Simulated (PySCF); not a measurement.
## Electronic structure of C$_{5}$H$_{9}$BOSi in real space

```xyz
17

C     3.2496   -1.4074   -0.1617
C     2.2323   -1.1484    0.4253
Si    0.6369   -0.7163    1.2954
O    -0.5565   -1.7738    0.8608
C    -1.4600   -1.3411   -0.1179
C    -1.5974    0.1935   -0.1055
B    -0.2855    0.8267    0.5055
C     0.0652    2.3494    0.3913
H     4.1411   -1.6463   -0.6685
H     0.8211   -1.0358    2.7126
H    -1.0965   -1.6717   -1.0998
H    -2.4141   -1.8430    0.0752
H    -1.8975    0.5550   -1.0905
H    -2.4137    0.4648    0.5753
H     0.4360    2.7690    1.3252
H     0.8837    2.4609   -0.3220
H    -0.7519    2.9764    0.0388
```

Geometry: GFN2-xTB.

Theory: PySCF, PBE0/pcSseg-1, SCF density, gas phase, non-relativistic.

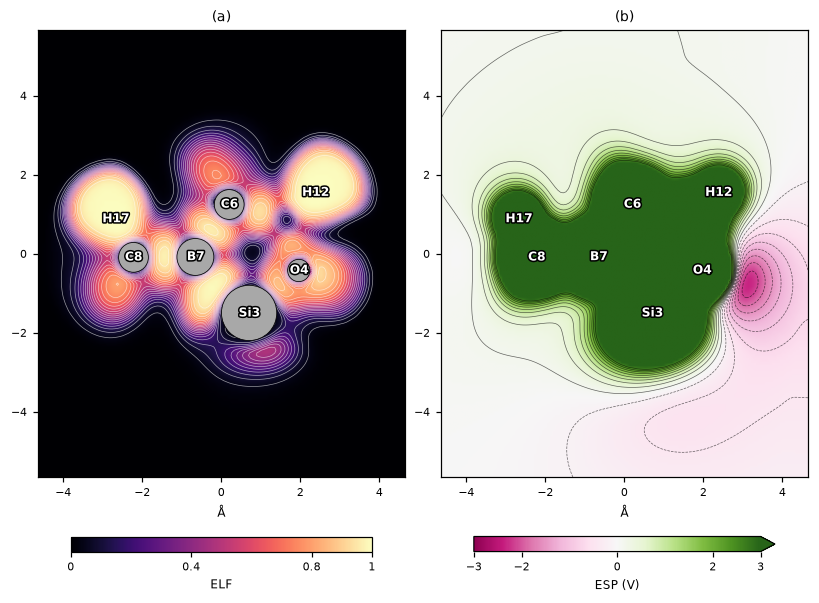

Figure 1. (a) ELF; (b) electrostatic potential on the plane of atoms O4, Si3 and B7. Grey discs cover the atomic cores in the ELF map.

Describe what can be read from this map.

Answer.
- The section cuts through Si, O, C, B and H sites.
- C–B (1.57 Å): the ELF peaks at about 1 between the atoms; a covalent bond.
- Si–O (1.65 Å): the ELF peaks at about 0.85 between the atoms, as expected for a polar covalent bond.
- Si–B (1.96 Å): the ELF peaks at about 1 between the atoms, as expected for a shared electron pair.
- The ELF also peaks beside O4, away from the bonds: lone-pair regions.
- In this plane, outside the dense part of the molecule, the potential is most negative (−2.3 V) near O4.

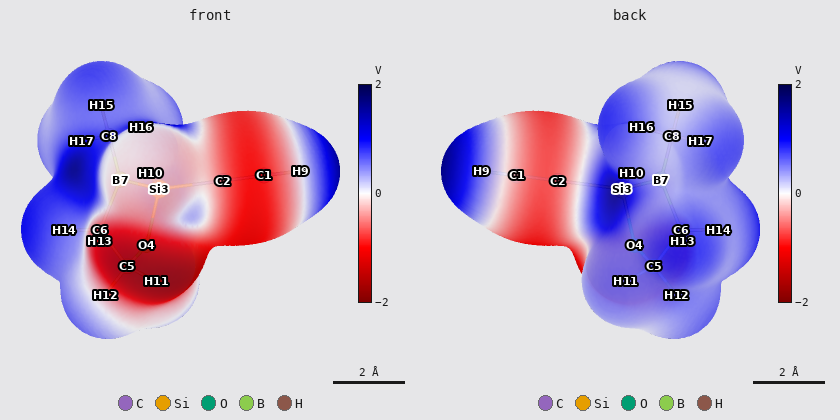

Figure 2. The electrostatic potential painted on the density surface at 0.002 e/bohr³, seen from the front and from behind; red is negative and blue positive.

Which sites attract a positive test charge, and which a negative one?

Answer. A positive charge is drawn to the negative regions and a negative charge to the positive ones. The most negative region (about −1.7 V) lies over O4, the most positive (about +1.5 V) over B7 and H9. O4 is a likely acceptor of a hydrogen bond.

Cost: the PBE0/pcSseg-1 NMR shielding run behind this (17 atoms in its input) needed 36 s (wall time) on one thread of Arm Neoverse V2, with a peak memory of 0.85 GiB. The host was shared with other jobs, which can slow a run.
